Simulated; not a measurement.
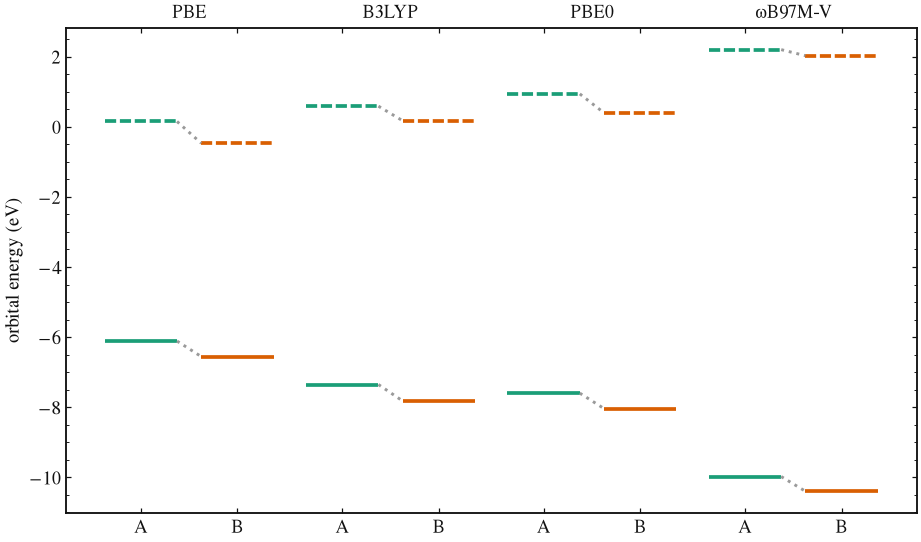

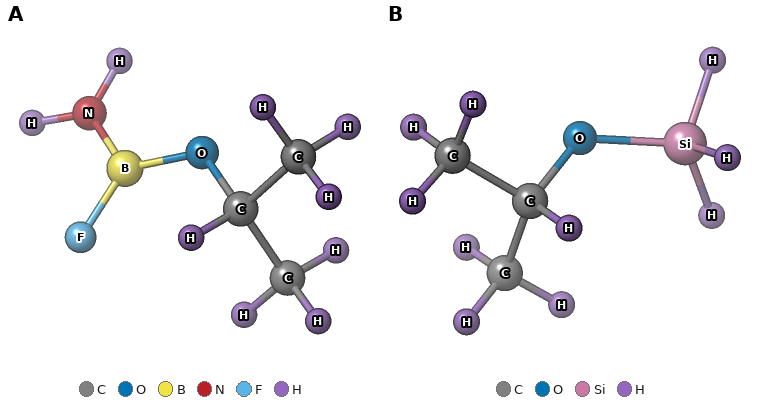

One change: A, C₃H₉BFNO (SMILES CC(C)OB(N)F), becomes B, C₃H₁₀OSi (SMILES CC(C)O[SiH3]). BNH₂F (bound through B) on O is replaced by SiH₃. HOMO (solid) and LUMO (dashed) computed in def2-TZVPP at PBE0-D4/def2-TZVP geometries, both minima by their frequencies, gas phase. Empty levels above zero depend strongly on the basis.

What does the change do to HOMO and LUMO?

PBE: the HOMO falls by 0.44 eV, the LUMO falls by 0.62 eV, and the separation goes from 6.26 to 6.08 eV. B3LYP: the HOMO falls by 0.47 eV, the LUMO falls by 0.41 eV, and the separation goes from 7.94 to 7.99 eV. PBE0: the HOMO falls by 0.44 eV, the LUMO falls by 0.54 eV, and the separation goes from 8.53 to 8.43 eV. ωB97M-V: the HOMO falls by 0.42 eV, the LUMO falls by 0.17 eV, and the separation goes from 12.17 to 12.42 eV.

Do the functionals agree on the effect?

They agree on the direction for both levels; the HOMO shift lies between −0.47 and −0.42 eV and the LUMO shift between −0.62 and −0.17 eV, while the separations themselves differ by up to 6.3 eV between functionals.

Caveats: one conformer of each flexible molecule.
